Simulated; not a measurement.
# Calculations on CH$_{10}$N$_{2}$OSi$_{2}$

**1. Relaxation**

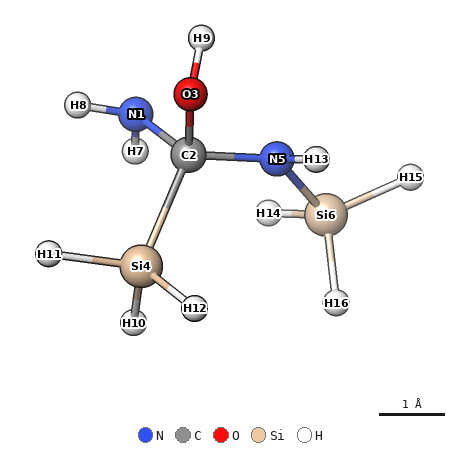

Starting structure of CH$_{10}$N$_{2}$OSi$_{2}$. The picture is a ball-and-stick view, seen at a tilt.

The run was meant to prepare an end point of a later path (torsion) calculation, from a guessed geometry; whether the relaxed structure still is that end point isn't judged here.

Method: RKS B3LYP-D4/def2-SVP.

Input
```yaml
crystal:
  periodic: [false, false, false]
  atoms:
    - { symbol: "N", position_ang: [-0.7888, -0.0424, 1.5348] }
    - { symbol: C, position_ang: [0.3407, 0.0834, 0.7052] }
    - { symbol: O, position_ang: [1.2641, 0.6872, 1.5351] }
    - { symbol: Si, position_ang: [0.974, -1.6448, 0.0353] }
    - { symbol: "N", position_ang: [0.0882, 1.0618, -0.3253] }
    - { symbol: Si, position_ang: [-0.928, 1.0933, -1.662] }
    - { symbol: H, position_ang: [-1.5731, -0.391, 0.9844] }
    - { symbol: H, position_ang: [-0.6176, -0.6192, 2.2876] }
    - { symbol: H, position_ang: [0.7696, 1.4193, 1.9798] }
    - { symbol: H, position_ang: [-0.2065, -2.2584, -0.7325] }
    - { symbol: H, position_ang: [1.1684, -2.5824, 1.1935] }
    - { symbol: H, position_ang: [2.1198, -1.5326, -0.82] }
    - { symbol: H, position_ang: [0.9427, 1.4633, -0.6018] }
    - { symbol: H, position_ang: [-2.2658, 0.5228, -1.2583] }
    - { symbol: H, position_ang: [-1.0339, 2.4537, -2.1445] }
    - { symbol: H, position_ang: [-0.2767, 0.2633, -2.667] }
basis:
  gaussian: { orbitals: def2-SVP }
hamiltonian:
  xc: b3lyp
  dispersion: d4
relax:
  f_tol: 0.015
  max_steps: 40
```

Command:
```bash
dft run input.yaml --threads 2 --pin off --max-ram 3072MiB --backend cpu --events-out ev --progress --plain --runs-dir out
```

**Where does the relaxation end?**

H14 moves most after the best rigid fit: 2.40 Å. By element the largest moves are H 2.40 Å, N 0.80 Å, Si 0.62 Å, O 0.35 Å, C 0.32 Å. Among the contacts that change: N5–Si6 1.679 → 1.757 Å, Si4–H12 1.434 → 1.493 Å, N1–C2 1.407 → 1.463 Å, N1–H8 0.964 → 1.019 Å. Among the angles between lasting bonds that change: Si6–N5–H13 107.1° → 118.5°, C2–N5–Si6 133.4° → 122.7°, O3–C2–N5 104.5° → 113.8°. After 31 accepted moves (32 points after the start) the energy has fallen by 0.920 eV. Largest force component: 2.7 eV/Å at the start, 0.0099 eV/Å at the end. The line search rejected the trial step at point 6 of the run, counted from 0.

Step by step:

```
step  E − E(0), eV  largest force component, eV/Å      note
   0        0.0000                         2.7001          
   1       -0.5774                         0.7592          
   2       -0.6503                         0.3610          
   3       -0.6726                         0.2346          
   4       -0.6842                         0.2206          
   5       -0.6883                         0.2006          
   6       -0.6880                         0.1788  rejected
   7       -0.6912                         0.0329          
   8       -0.6926                         0.0337          
   9       -0.6936                         0.0374          
  10       -0.6945                         0.0730          
  11       -0.6955                         0.0873          
  12       -0.6968                         0.0988          
  13       -0.6980                         0.1154          
  15       -0.7012                         0.1668          
  16       -0.7051                         0.2171          
  17       -0.7103                         0.2446          
  18       -0.7202                         0.3351          
  19       -0.7390                         0.4491          
  20       -0.7737                         0.5041          
  22       -0.8670                         0.3106          
  23       -0.8934                         0.2618          
  24       -0.9053                         0.1561          
  25       -0.9131                         0.1316          
  26       -0.9167                         0.0792          
  27       -0.9181                         0.0548          
  29       -0.9197                         0.0395          
  30       -0.9201                         0.0713          
  31       -0.9202                         0.0466          
  32       -0.9203                         0.0099
```

The structure at the end:

```xyz
16

N    -1.0812   -0.3722    0.8622
C     0.3084   -0.1343    0.4701
O     0.9236    0.6354    1.4866
Si    1.3832   -1.7324    0.3507
N     0.2360    0.5368   -0.8027
Si   -1.1320    1.5337   -1.2734
H    -1.5281   -1.0871    0.2876
H    -1.1283   -0.6623    1.8374
H     0.4400    1.4773    1.5409
H     0.6817   -2.6908   -0.5540
H     1.5265   -2.3596    1.6958
H     2.7307   -1.4254   -0.2129
H     1.1377    0.7175   -1.2341
H    -1.5159    2.5906   -0.2884
H    -0.6595    2.2141   -2.5163
H    -2.3456    0.7363   -1.6052
```

After the run, drawn alike:

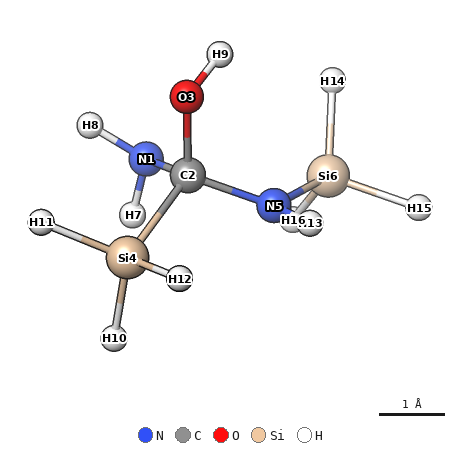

**2. Relaxation**

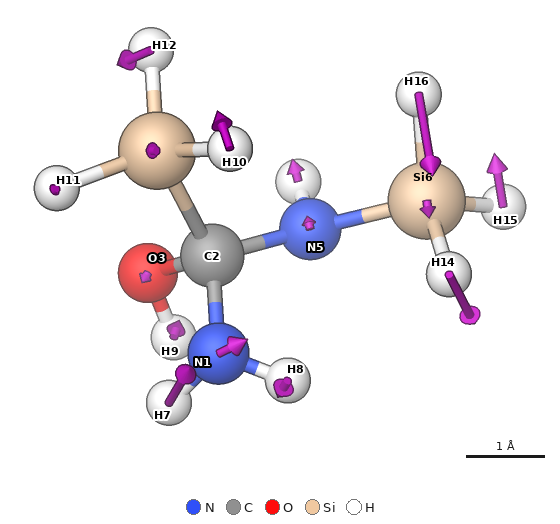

A relaxation of CH10N2OSi2. The starting structure is drawn; purple arrows show the displacements, at their true length. The two geometries are superimposed by the best rigid fit.

A ball-and-stick model, seen at a tilt.

The run was meant to prepare an end point of a later path (torsion) calculation, from a guessed geometry; whether the relaxed structure still is that end point isn't judged here.

Theory: RKS B3LYP-D4/def2-SVP. (no spin polarisation; force threshold 0.015 eV/Å; at most 40 steps)

Question: Atoms of which element are displaced furthest, and by how much?

Answer: Hydrogen: up to 1.45 Å, against 0.49 Å for nitrogen.

Question: What happened in the run?

Answer: The atom that moves furthest after the best rigid fit is an H atom (1.45 Å). Largest moves by element: H 1.45 Å, N 0.49 Å, Si 0.25 Å, O 0.17 Å, C 0.03 Å. Among the contacts that change: N–Si 1.679 → 1.754 Å, H–N 0.964 → 1.024 Å, H–Si 1.434 → 1.490 Å, H–Si 1.536 → 1.490 Å. Bond angles that change, for instance: N–C–O 102.8° → 114.9°, Si–N–H 107.1° → 118.1°, C–N–Si 133.4° → 123.3°. Among other motions, groups turn about C–N by about 65°, N–Si by about 35°, C–O by about 30°. The energy falls by 1.229 eV in 15 geometry steps. The largest force component goes from 2.6 to 0.011 eV/Å.

**3. Path**

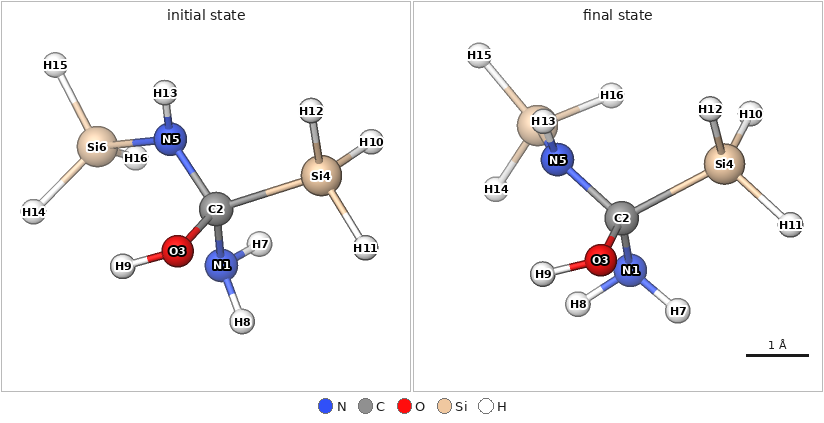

The two relaxed end points of a path for CH10N2OSi2. A ball-and-stick model, seen at a tilt.

Theory: RKS B3LYP-D4/def2-SVP.

The input:
```yaml
crystal:
  periodic: [false, false, false]
  atoms:
    - { symbol: "N", position_ang: [-1.086973, -0.473245, 0.80333] }
    - { symbol: C, position_ang: [0.29748, -0.127981, 0.47887] }
    - { symbol: O, position_ang: [0.815326, 0.64829, 1.543472] }
    - { symbol: Si, position_ang: [1.485219, -1.643962, 0.358325] }
    - { symbol: "N", position_ang: [0.230707, 0.577845, -0.775266] }
    - { symbol: Si, position_ang: [-1.183176, 1.493622, -1.274624] }
    - { symbol: H, position_ang: [-1.459015, -1.197856, 0.188978] }
    - { symbol: H, position_ang: [-1.153685, -0.797623, 1.76654] }
    - { symbol: H, position_ang: [0.272285, 1.452892, 1.601964] }
    - { symbol: H, position_ang: [0.889943, -2.618072, -0.603995] }
    - { symbol: H, position_ang: [1.616673, -2.303634, 1.689031] }
    - { symbol: H, position_ang: [2.830002, -1.227164, -0.13719] }
    - { symbol: H, position_ang: [1.134459, 0.833895, -1.161783] }
    - { symbol: H, position_ang: [-1.679866, 2.488942, -0.276052] }
    - { symbol: H, position_ang: [-0.708811, 2.245094, -2.475159] }
    - { symbol: H, position_ang: [-2.32347, 0.626256, -1.682142] }
basis:
  gaussian: { orbitals: def2-SVP }
hamiltonian:
  xc: b3lyp
  dispersion: d4
neb:
  order_check: false
  images: 7
  f_tol: 0.03
  max_iterations: 51
  initial_path: idpp
  final_atoms:
    - { symbol: "N", position_ang: [-1.07327824, -0.39225982, 0.99897987] }
    - { symbol: C, position_ang: [0.29513823, -0.06277118, 0.66839838] }
    - { symbol: O, position_ang: [1.08601051, 0.38041732, 1.76352194] }
    - { symbol: Si, position_ang: [1.22763845, -1.61818504, 0.00195318] }
    - { symbol: "N", position_ang: [0.22148776, 0.98768832, -0.3304389] }
    - { symbol: Si, position_ang: [-1.10365241, 1.14233939, -1.46974434] }
    - { symbol: H, position_ang: [-1.12252786, -1.18153128, 1.64069186] }
    - { symbol: H, position_ang: [-1.52746139, 0.40277375, 1.45674819] }
    - { symbol: H, position_ang: [0.81566952, 1.2948993, 1.9536446] }
    - { symbol: H, position_ang: [0.52883372, -2.13397537, -1.20842244] }
    - { symbol: H, position_ang: [1.2891674, -2.69870872, 1.03108971] }
    - { symbol: H, position_ang: [2.60706563, -1.19478914, -0.36943199] }
    - { symbol: H, position_ang: [1.13285763, 1.34244452, -0.60541529] }
    - { symbol: H, position_ang: [-2.35076162, 1.65138743, -0.83277237] }
    - { symbol: H, position_ang: [-0.62440723, 2.16907382, -2.44325281] }
    - { symbol: H, position_ang: [-1.42468211, -0.11150431, -2.21125058] }
```

Launched with:
```bash
dft run input.yaml --threads 2 --pin off --max-ram 3072MiB --backend cpu --events-out ev --progress --plain --runs-dir out
```

**What barrier does the band find between them, and by what path?**

Forward barrier 6.3 kJ/mol, backward barrier 6.6 kJ/mol, with image 4 at the top; the reaction energy is −0.3 kJ/mol. The motion is a rotation about the N1–C2 bond by about 105°. No bond forms or breaks between the ends. Among the angles between lasting bonds that change up to the highest image: O3–C2–N5 113.8° → 110.5°, N1–C2–O3 108.0° → 111.2°. The band is converged.

Energies of the converged images:

```
image  path (Å)  E (kJ/mol)
    0      0.00         0.0
    1      0.49         0.7
    2      0.97         2.6
    3      1.46         5.0
    4      1.94         6.3
    5      2.35         5.2
    6      2.76         2.6
    7      3.17         0.5
    8      3.58        -0.3
```

The geometry at the top of the path:

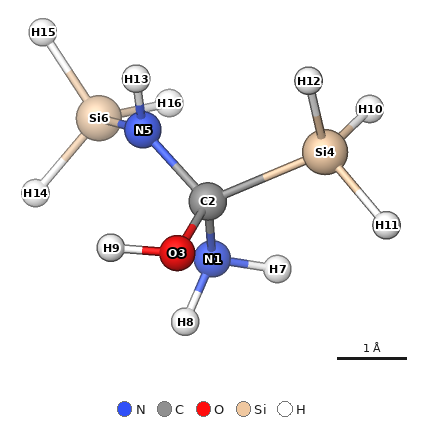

The run took 5.3 min on 2 threads of Arm Neoverse V1, on a shared host, peak memory 0.42 GiB.
